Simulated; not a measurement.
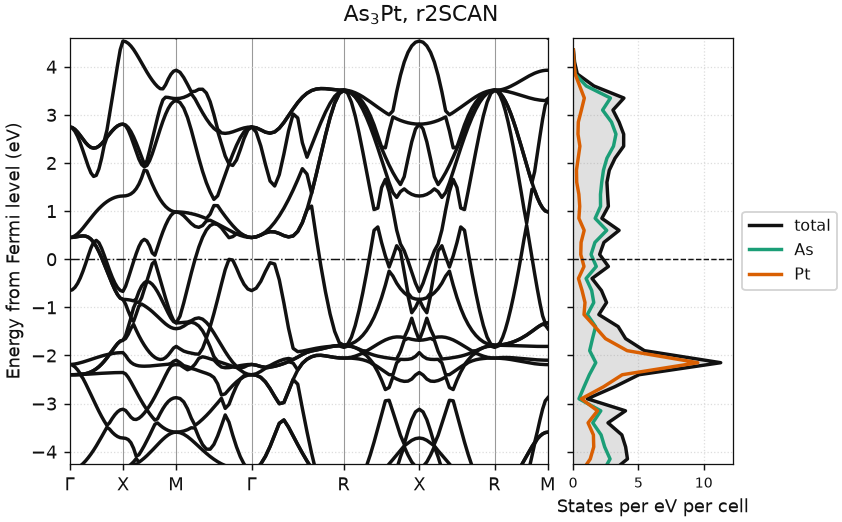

What does this figure show?

Band structure and density of states of As3Pt, space group Pm-3m, 4 atoms in the cell, a structure borrowed from another compound. Computed with an electronic-structure code: DFT with r2SCAN, PAW plane waves, no spin polarisation, 8×8×8 k mesh, 500 eV cutoff. Energies are counted from the Fermi level. The path runs straight from each named point to the next. The partial curves are projected on Löwdin-orthogonalised atomic shells.

A metal: 3 bands cross the Fermi level along this path. Bands cross the Fermi level on every line of the path. At R the nearest levels lie 1.79 eV below and 3.51 eV above the Fermi level. The density of states at the Fermi level is about 2.4 per eV and cell (mean within 0.25 eV), or 0.59 per atom.

The structure was built from a prototype or by substitution, so it need not be a known phase. The cell is at −15 GPa in this functional. Spin-orbit coupling is left out, which matters for Pt.

Cost: the run behind this (4 atoms in its input) took 29 s of wall time on one thread of Intel Xeon Platinum 8559C (Emerald Rapids). The host was shared, and the program was a development build.
